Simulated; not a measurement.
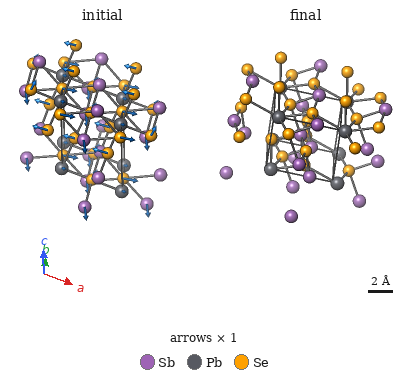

The structure of a crystal of Sb2PbSe4 (built on the K2MgH4-139 type type) before (left) and after (right) a relaxation, at one scale. The blue arrows give the displacements (the part carried along by the change of the cell is left out), at their true length.

A ball-and-stick model of the cell of the calculation, reduced to other axes, seen from a free direction. Lengths and directions refer to the drawn axes.

Case: shaken.

Method: DFT, PBEsol, plane waves, PAW. (plane-wave cutoff 420 eV; k-point mesh 4 × 4 × 4; occupations fermi dirac; smearing width 0.05 eV; no spin polarisation; cell and atoms relaxed; force threshold 0.01 eV/Å; at most 120 steps)

### What changed between the two?

The run was cut off at its time limit before the relaxation converged, so the last structure is only a point on the way. Over 26 accepted moves (30 points after the start) the energy falls by 348 meV per atom. The largest force component goes from 0.81 to 0.066 eV/Å. The pressure goes from −0.06 to −0.05 GPa. The line search rejected the trial steps at points 1, 19, 23, 26 of the run, counted from 0. The largest move relative to the cell is that of a Se atom, 1.48 Å roughly along [−3 0 1]. By element the largest moves are Se 1.48 Å, Sb 1.25 Å, Pb 0.47 Å. The drawn cell changes as follows: a 5.584 → 5.869 Å (+5.1 %), b 5.673 → 5.766 Å (+1.6 %), c 7.948 → 6.423 Å (−19.2 %), α 110.1° → 109.0°, β 110.3° → 93.3°, γ 90.4° → 92.8°; the volume changes by −6.8 %. Among the contacts that change: Sb–Se 6.100 → 2.822 Å, Sb–Se 3.166 → 5.057 Å, Sb–Se 3.144 → 4.855 Å, Sb–Se 4.125 → 2.705 Å. New near contacts form, among them: Sb–Se (4.12 → 2.70 Å), Sb–Se (6.10 → 2.82 Å). Near contacts open, among them: Pb–Se (2.92 → 3.81 Å). Bond angles that change, for instance: Sb–Se–Pb 177.0° → 99.4°, Se–Sb–Se 116.6° → 80.0°, Se–Pb–Se 178.1° → 142.5°. The space group stays P1 (No. 1).

Run time: the PBEsol relaxation behind this (7 atoms in its input) was stopped at its time limit after 15 min of wall time on 4 threads of Intel Xeon at 2.5 GHz (Skylake/Cascade Lake), with a peak memory of 0.95 GiB. The command was `dft run input.yaml --threads 4 --pin off --max-ram 4608MiB --backend cpu --events-out ev --progress --plain --runs-dir out`. The host was shared, so the time is rough. The program was a development build.
